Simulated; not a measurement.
# Resistance of the hcp Ru(0001) / hcp Os(0001) interface, part 2 of 3

Aim: the specific resistance of the hcp Ru(0001) / hcp Os(0001) interface.

unnamed code; plane-wave DFT, PBE, PAW files; ballistic transport by layer matching (Landauer), zero bias; PAW set soft_1 (the session's first sound run).

So far, twice the interface resistance (2AR, or 2AR* for magnets) (fΩ m²): step 3 (resistance: PBE) 0.169; step 5 (least span asked of the mesh across the current 40 Å) 0.182.

### 6. Transmission: LDA

The functional changes to LDA at the same atoms, which shifts d bands against the Fermi level. To save time only the energies from -0.06 to 0.06 eV are solved. The mesh is 52×52 and the cutoff, the files' own for this level, 420 eV.

This step: plane-wave DFT, LDA, PAW files; ballistic transport by layer matching (Landauer), zero bias; PAW set soft_1.

The input, input.yaml:

```yaml
crystal:
  lattice:
    - [2.71995, 0.0, 0.0]
    - [-1.359975, 2.355545797, 0.0]
    - [0.0, 0.0, 51.6133565231]
  atoms:
    - { symbol: Ru, position: [0.0, 0.0, 0.0193748298] }
    - { symbol: Ru, position: [0.3333333333, 0.6666666667, 0.0604249058] }
    - { symbol: Ru, position: [0.0, 0.0, 0.1014749818] }
    - { symbol: Ru, position: [0.3333333333, 0.6666666667, 0.1425250578] }
    - { symbol: Ru, position: [0.0, 0.0, 0.1835751338] }
    - { symbol: Ru, position: [0.3333333333, 0.6666666667, 0.2246252098] }
    - { symbol: Ru, position: [0.0, 0.0, 0.2656752858] }
    - { symbol: Ru, position: [0.3333333333, 0.6666666667, 0.3067253618] }
    - { symbol: Ru, position: [0.0, 0.0, 0.3477754378] }
    - { symbol: Ru, position: [0.3333333333, 0.6666666667, 0.3888255138] }
    - { symbol: Ru, position: [0.0, 0.0, 0.4298755898] }
    - { symbol: Ru, position: [0.3333333333, 0.6666666667, 0.4709256658] }
    - { symbol: Os, position: [0.0, 0.0, 0.5125923325] }
    - { symbol: Os, position: [0.3333333333, 0.6666666667, 0.5548755898] }
    - { symbol: Os, position: [0.0, 0.0, 0.5971588471] }
    - { symbol: Os, position: [0.3333333333, 0.6666666667, 0.6394421045] }
    - { symbol: Os, position: [0.0, 0.0, 0.6817253618] }
    - { symbol: Os, position: [0.3333333333, 0.6666666667, 0.7240086191] }
    - { symbol: Os, position: [0.0, 0.0, 0.7662918765] }
    - { symbol: Os, position: [0.3333333333, 0.6666666667, 0.8085751338] }
    - { symbol: Os, position: [0.0, 0.0, 0.8508583912] }
    - { symbol: Os, position: [0.3333333333, 0.6666666667, 0.8931416485] }
    - { symbol: Os, position: [0.0, 0.0, 0.9354249058] }
    - { symbol: Os, position: [0.3333333333, 0.6666666667, 0.9777081632] }
kpoints:
  mp_grid: { grid: [16, 16, 1] }
hamiltonian:
  xc: lda
  pseudopotentials: { kind: paw, paw: { folder: soft_1 }, xc_functional: pbe }
scf:
  occupations: { method: fermi_dirac, width: 0.1 }
output:
  transmission:
    leads: [[5, 7], [17, 19]]
    kmesh: [52, 52]
    e_range: [-0.06, 0.06]
    de: 0.04
  write_potential: true
  write_density: true
  volumetric_format: npy
```

Command:

```sh
> dft run input.yaml --threads 4 --pin off --max-ram 15360MiB --backend cpu --events-out ev --progress --plain --runs-dir out
```

Numbers of over 12 decimals in the logs are rounded to 6 here.

What it wrote:

```text
[...]
Crystal: 24 atoms, lattice volume = 330.685 Å³
Basis set: ecut = 420 eV, 6503 PW (Γ)
Bands: 231, of which v1, the nominal top of the filled ones, is band 192 counted from 1 (191 counted from 0)
Symmetry: 12 space group operations
[...]
k-points: 30 of 256
[...]
SCF iter   1: F=—  HF=-202546.555223 eV  |F-HF|=—  |Δ(HF+E_count)|=         —  Δρ=1.11e-1  dr2=2.09e2  ethr=3.10e-3  ⟨swp⟩=5.1  Hψ=22378  notcnv=0  defer=30
[...]
SCF iter  10: F=-202534.317854 eV  HF=-202534.317854 eV  |F-HF|=2.30e-8  |Δ(HF+E_count)|=   3.49e-9  Δρ=5.17e-7  dr2=2.32e-8  ethr=2.60e-11  ⟨swp⟩=5.1  Hψ=13990  notcnv=0
SCF 1 converged in 10 iterations: F = -202534.317854 eV  dr2 = 2.32e-8
[...]
transmission: 1416 of 14112 steps passed
transmission: 2824 of 14112 steps passed
[...]
transmission: 14112 of 14112 steps passed
SCF converged after 10 iterations
Free energy (F): -202534.317854 eV
[...]
Internal energy: -202533.783103 eV  (E = F + TS)
E sigma→0 (E₀):  -202534.050479 eV
Entropy (-TS):   -0.534751 eV (-22.281 meV/atom)
Fermi energy:    24.379981 eV
[...]
--- Band table (eV; the first three rows and the last of 30) ---
  k-point 0: bands = [... 188 lower, 23.0027, 23.0220, 23.0220, 23.1077, 23.1346, 23.3172, 23.3172, 23.3310, ... 35 higher]
  k-point 1: bands = [... 188 lower, 22.8679, 22.9202, 22.9292, 22.9404, 22.9553, 23.2532, 23.2573, 23.2617, ... 35 higher]
  k-point 2: bands = [... 188 lower, 22.6883, 22.7350, 22.7688, 22.8100, 22.8617, 22.9446, 22.9710, 23.1149, ... 35 higher]
  k-point 29: bands = [... 188 lower, 25.2415, 25.2658, 25.3306, 25.3487, 25.3694, 25.4313, 25.5037, 25.5044, ... 35 higher]
--- Transmission ---
  basis      : 55 plane waves across, 56 finite elements along
  points     : 252, standing for a mesh of 52 x 52
[...]
channels       : 1.431213e0 a spin
[...]
slowest decay  : 0.0405 /Å at (0.3077, 0.0000)
[...]
channels       : 1.177885e0 a spin
[...]
slowest decay  : 0.0559 /Å at (0.2692, 0.0577)
  junction   : crystal 0 to crystal 1, 13.35 to 34.79 Å
    transmission   : 1.141613e0 a spin
[...]
```

Run time: 97 s. Hardware: 4 threads of Arm Neoverse V1, shared host; peak memory 2.6 GiB.

Numbers from this step:

| Item | Value |
| --- | --- |
| free energy | -202534.3179 eV |
| energy at zero smearing | -202534.0505 eV |
| Fermi energy | 24.38 eV |
| step of the lead's potential | 0.5 meV |
| step of the upper lead's potential | 0.9 meV |

Per spin. Table of transmission, zone mean by energy, zero at the Fermi level:

```
energy (eV)  transmission, zone mean
    -0.0600                     1.14
    -0.0200                     1.14
     0.0200                     1.15
     0.0600                     1.14
```

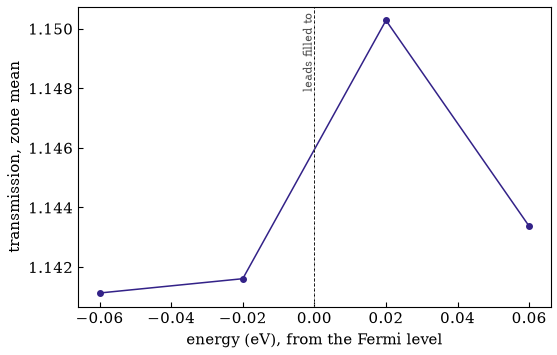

Transmission, zone mean, plotted against energy.

Over the solved energies the transmission per spin lies between 1.14 and 1.15, out of 1.39 channels of the lead on average (up to 1.43).

### 7. Resistance: LDA

This step: plane-wave DFT, LDA, PAW files; ballistic transport by layer matching (Landauer), zero bias; specific resistance of one interface, 1/T less the mean of the leads' 1/N; PAW set soft_1.

This step gave:

```yaml
area_resistance: 0.08005 fΩ m²
t_over_the_leads_mean_channel_count: 0.8840
twice_the_interface_resistance_2ar_or_2ar_star_for_magnets: 0.1601 fΩ m²
```

Twice the interface resistance is 0.160 fΩ m² here, against 0.169 in the first run; 88.4 % of the two leads' mean channel count pass, 87.7 % before.

### 8. Transmission: r2SCAN, cutoff 500 eV

The same with r2SCAN, the dearer rung. To save time only the energies from -0.06 to 0.06 eV are solved. The mesh is 52×52 and the cutoff, the files' own for this level, 500 eV.

This step: plane-wave DFT, r2SCAN, PAW files; ballistic transport by layer matching (Landauer), zero bias; PAW set soft_1.

Edit input.yaml of step 6 so:

```diff
@@ -33,4 +33,4 @@
 hamiltonian:
-  xc: lda
-  pseudopotentials: { kind: paw, paw: { folder: soft_1 }, xc_functional: pbe }
+  xc: r2scan
+  pseudopotentials: { kind: paw, paw: { folder: soft_1 } }
 scf:
```

What it wrote:

```text
[...]
Crystal: 24 atoms, lattice volume = 330.685 Å³
Basis set: ecut = 500 eV, 8241 PW (Γ), exchange–correlation on 80×80×1536 points (64 copies of the dense FFT grid, shifted against one another)
Bands: 231, of which v1, the nominal top of the filled ones, is band 192 counted from 1 (191 counted from 0)
Symmetry: 12 space group operations
[...]
k-points: 30 of 256
[...]
SCF iter   1: F=—  HF=-207481.977417 eV  |F-HF|=—  |Δ(HF+E_count)|=         —  Δρ=9.88e-2  dr2=2.04e2  dr2_τ=1.45e0  ethr=3.10e-3  ⟨swp⟩=5.4  Hψ=22848  notcnv=0  defer=31
[...]
SCF iter  16: F=-207474.985308 eV  HF=-207474.985308 eV  |F-HF|=3.56e-8  |Δ(HF+E_count)|=   2.20e-8  Δρ=1.68e-6  dr2=4.02e-8  dr2_τ=2.03e-9  ethr=2.60e-11  ⟨swp⟩=2.0  Hψ=12827  notcnv=0
SCF 1 converged in 16 iterations: F = -207474.985308 eV  dr2 = 4.02e-8
[...]
transmission: 1416 of 14112 steps passed
transmission: 2824 of 14112 steps passed
[...]
transmission: 14112 of 14112 steps passed
SCF converged after 16 iterations
Free energy (F): -207474.985308 eV
[...]
Internal energy: -207474.476429 eV  (E = F + TS)
E sigma→0 (E₀):  -207474.730868 eV
Entropy (-TS):   -0.508879 eV (-21.203 meV/atom)
Fermi energy:    24.554780 eV
[...]
--- Band table (eV; the first three rows and the last of 30) ---
  k-point 0: bands = [... 188 lower, 23.1122, 23.1345, 23.1345, 23.2132, 23.2304, 23.4413, 23.4413, 23.4568, ... 35 higher]
  k-point 1: bands = [... 188 lower, 22.9678, 23.0279, 23.0390, 23.0455, 23.0569, 23.3762, 23.3819, 23.3861, ... 35 higher]
  k-point 2: bands = [... 188 lower, 22.7946, 22.8453, 22.8894, 22.9231, 22.9776, 23.0648, 23.0889, 23.2111, ... 35 higher]
  k-point 29: bands = [... 188 lower, 25.4503, 25.4739, 25.5392, 25.5576, 25.5864, 25.6545, 25.7304, 25.7476, ... 35 higher]
--- Transmission ---
  basis      : 61 plane waves across, 56 finite elements along
  points     : 252, standing for a mesh of 52 x 52
[...]
channels       : 1.431213e0 a spin
[...]
slowest decay  : 0.0357 /Å at (0.3077, 0.0000)
[...]
channels       : 1.160133e0 a spin
[...]
slowest decay  : 0.0561 /Å at (0.2500, 0.2115)
  junction   : crystal 0 to crystal 1, 13.35 to 34.79 Å
    transmission   : 1.131090e0 a spin
[...]
```

Elapsed: 3.2 min, on 4 threads; peak memory 3.7 GiB.

This step gave:

| Property | Result |
| --- | --- |
| free energy | -207474.9853 eV |
| energy at zero smearing | -207474.7309 eV |
| Fermi energy | 24.55 eV |
| step of the lead's potential | 0.3 meV |
| step of the upper lead's potential | 0.7 meV |

Per spin. Table of transmission, zone mean by energy, zero at the Fermi level:

| energy (eV) | transmission, zone mean |
| --- | --- |
| -0.0600 | 1.14 |
| -0.0200 | 1.13 |
| 0.0200 | 1.15 |
| 0.0600 | 1.14 |

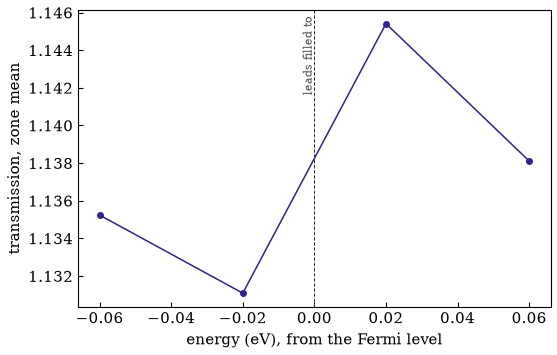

Transmission, zone mean against energy.

Over the solved energies the transmission per spin lies between 1.13 and 1.15, out of 1.41 channels of the lead on average (up to 1.43).

### 9. Resistance: r2SCAN

This step: plane-wave DFT, r2SCAN, PAW files; ballistic transport by layer matching (Landauer), zero bias; specific resistance of one interface, 1/T less the mean of the leads' 1/N; PAW set soft_1.

This step gave:

```yaml
area_resistance: 0.08536 fΩ m²
t_over_the_leads_mean_channel_count: 0.8762
twice_the_interface_resistance_2ar_or_2ar_star_for_magnets: 0.1707 fΩ m²
```

Twice the interface resistance is 0.171 fΩ m² here, against 0.169 in the first run; 87.6 % of the two leads' mean channel count pass, 87.7 % before.

### 10. Transmission: PBE on the lower metal's lattice, in plane spacing 2.7058 Å, lattice of Ru

The common lattice is now the lower metal's own, which puts all the misfit on the upper one. To save time only the energies from -0.06 to 0.06 eV are solved. The mesh is 52×52 and the cutoff, the files' own for this level, 420 eV.

This step: plane-wave DFT, PBE, PAW files; ballistic transport by layer matching (Landauer), zero bias; PAW set soft_1.

The cell differs from the one that the last finished run ended in (a 2.720 → 2.706 Å, b 2.720 → 2.706 Å, c 51.613 → 52.155 Å).

The input, input.yaml:

```yaml
crystal:
  lattice:
    - [2.7058, 0.0, 0.0]
    - [-1.3529, 2.3432915376, 0.0]
    - [0.0, 0.0, 52.1545928489]
  atoms:
    - { symbol: Ru, position: [0.0, 0.0, 0.0191737668] }
    - { symbol: Ru, position: [0.3333333333, 0.6666666667, 0.0602238428] }
    - { symbol: Ru, position: [0.0, 0.0, 0.1012739188] }
    - { symbol: Ru, position: [0.3333333333, 0.6666666667, 0.1423239948] }
    - { symbol: Ru, position: [0.0, 0.0, 0.1833740708] }
    - { symbol: Ru, position: [0.3333333333, 0.6666666667, 0.2244241468] }
    - { symbol: Ru, position: [0.0, 0.0, 0.2654742228] }
    - { symbol: Ru, position: [0.3333333333, 0.6666666667, 0.3065242988] }
    - { symbol: Ru, position: [0.0, 0.0, 0.3475743748] }
    - { symbol: Ru, position: [0.3333333333, 0.6666666667, 0.3886244508] }
    - { symbol: Ru, position: [0.0, 0.0, 0.4296745267] }
    - { symbol: Ru, position: [0.3333333333, 0.6666666667, 0.4707246027] }
    - { symbol: Os, position: [0.0, 0.0, 0.5123912694] }
    - { symbol: Os, position: [0.3333333333, 0.6666666667, 0.5546745267] }
    - { symbol: Os, position: [0.0, 0.0, 0.5969577841] }
    - { symbol: Os, position: [0.3333333333, 0.6666666667, 0.6392410414] }
    - { symbol: Os, position: [0.0, 0.0, 0.6815242988] }
    - { symbol: Os, position: [0.3333333333, 0.6666666667, 0.7238075561] }
    - { symbol: Os, position: [0.0, 0.0, 0.7660908134] }
    - { symbol: Os, position: [0.3333333333, 0.6666666667, 0.8083740708] }
    - { symbol: Os, position: [0.0, 0.0, 0.8506573281] }
    - { symbol: Os, position: [0.3333333333, 0.6666666667, 0.8929405854] }
    - { symbol: Os, position: [0.0, 0.0, 0.9352238428] }
    - { symbol: Os, position: [0.3333333333, 0.6666666667, 0.9775071001] }
kpoints:
  mp_grid: { grid: [16, 16, 1] }
hamiltonian:
  xc: pbe
  pseudopotentials: { kind: paw, paw: { folder: soft_1 } }
scf:
  occupations: { method: fermi_dirac, width: 0.1 }
output:
  transmission:
    leads: [[5, 7], [17, 19]]
    kmesh: [52, 52]
    e_range: [-0.06, 0.06]
    de: 0.04
  write_potential: true
  write_density: true
  volumetric_format: npy
```

What it wrote:

```text
[...]
Crystal: 24 atoms, lattice volume = 330.685 Å³
Basis set: ecut = 420 eV, 6541 PW (Γ)
Bands: 231, of which v1, the nominal top of the filled ones, is band 192 counted from 1 (191 counted from 0)
Symmetry: 12 space group operations
[...]
k-points: 30 of 256
[...]
SCF iter   1: F=—  HF=-207185.772934 eV  |F-HF|=—  |Δ(HF+E_count)|=         —  Δρ=1.03e-1  dr2=1.31e2  ethr=3.10e-3  ⟨swp⟩=5.0  Hψ=22069  notcnv=0  defer=36
[...]
SCF iter  11: F=-207175.817627 eV  HF=-207175.817627 eV  |F-HF|=4.54e-9  |Δ(HF+E_count)|=   2.62e-9  Δρ=4.03e-7  dr2=4.76e-9  ethr=2.60e-11  ⟨swp⟩=4.3  Hψ=8682  notcnv=0
SCF 1 converged in 11 iterations: F = -207175.817627 eV  dr2 = 4.76e-9
[...]
transmission: 1416 of 14112 steps passed
transmission: 2824 of 14112 steps passed
[...]
transmission: 14112 of 14112 steps passed
SCF converged after 11 iterations
Free energy (F): -207175.817627 eV
[...]
Internal energy: -207175.262407 eV  (E = F + TS)
E sigma→0 (E₀):  -207175.540017 eV
Entropy (-TS):   -0.555220 eV (-23.134 meV/atom)
Fermi energy:    24.724280 eV
[...]
--- Band table (eV; the first three rows and the last of 30) ---
  k-point 0: bands = [... 188 lower, 23.3417, 23.4626, 23.4626, 23.4950, 23.4950, 23.7509, 23.7509, 23.7716, ... 35 higher]
  k-point 1: bands = [... 188 lower, 23.2479, 23.3069, 23.3377, 23.3774, 23.3964, 23.6137, 23.6250, 23.6824, ... 35 higher]
  k-point 2: bands = [... 188 lower, 23.0377, 23.0483, 23.1328, 23.2147, 23.2170, 23.2342, 23.2458, 23.4286, ... 35 higher]
  k-point 29: bands = [... 188 lower, 25.5117, 25.5260, 25.5774, 25.6223, 25.6826, 25.7422, 25.7939, 25.8312, ... 35 higher]
--- Transmission ---
  basis      : 55 plane waves across, 56 finite elements along
  points     : 252, standing for a mesh of 52 x 52
[...]
channels       : 1.402367e0 a spin
[...]
slowest decay  : 0.0534 /Å at (0.3077, 0.0000)
[...]
channels       : 1.142382e0 a spin
[...]
slowest decay  : 0.0252 /Å at (0.2308, 0.0962)
  junction   : crystal 0 to crystal 1, 13.47 to 35.14 Å
    transmission   : 1.109852e0 a spin
[...]
```

The job ended after 98 s (4 threads; peak memory 2.6 GiB).

This step gave:

```
free energy             : -207175.8176 eV
energy at zero smearing : -207175.5400 eV
Fermi energy            : 24.72 eV
cell area               : 6.340 Å²
```

Per spin. The transmission, zone mean by energy, zero at the Fermi level:

| energy (eV) | transmission, zone mean |
| --- | --- |
| -0.0600 | 1.11 |
| -0.0200 | 1.11 |
| 0.0200 | 1.13 |
| 0.0600 | 1.12 |

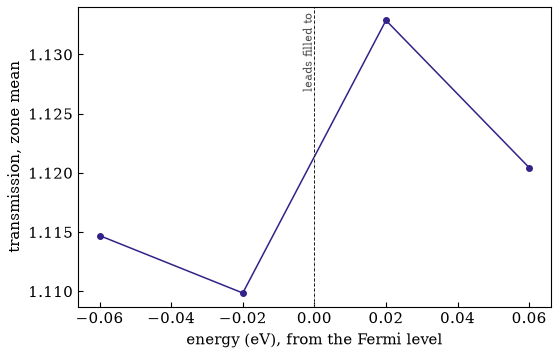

Transmission, zone mean against energy.

Over the solved energies the transmission per spin lies between 1.11 and 1.13, out of 1.39 channels of the lead on average (up to 1.42).

### 11. Resistance: PBE on the lower metal's lattice

This step: plane-wave DFT, PBE, PAW files; ballistic transport by layer matching (Landauer), zero bias; specific resistance of one interface, 1/T less the mean of the leads' 1/N; PAW set soft_1.

This step gave:

```yaml
area_resistance: 0.08655 fΩ m²
t_over_the_leads_mean_channel_count: 0.8754
twice_the_interface_resistance_2ar_or_2ar_star_for_magnets: 0.1731 fΩ m²
```

Twice the interface resistance is 0.173 fΩ m² here, against 0.169 in the first run; 87.5 % of the two leads' mean channel count pass, 87.7 % before.

[end of part 2 of 3]

[Logs are printed without paths, hosts, clocks, repeated set-up lines and the standing remarks that a program may print on its own settings, such as how far it seeks lower states.]

[Hosts, paths, dates, database ids (printed as entryN), source tags and the programs' standing remarks are cut or masked in the printed files.]
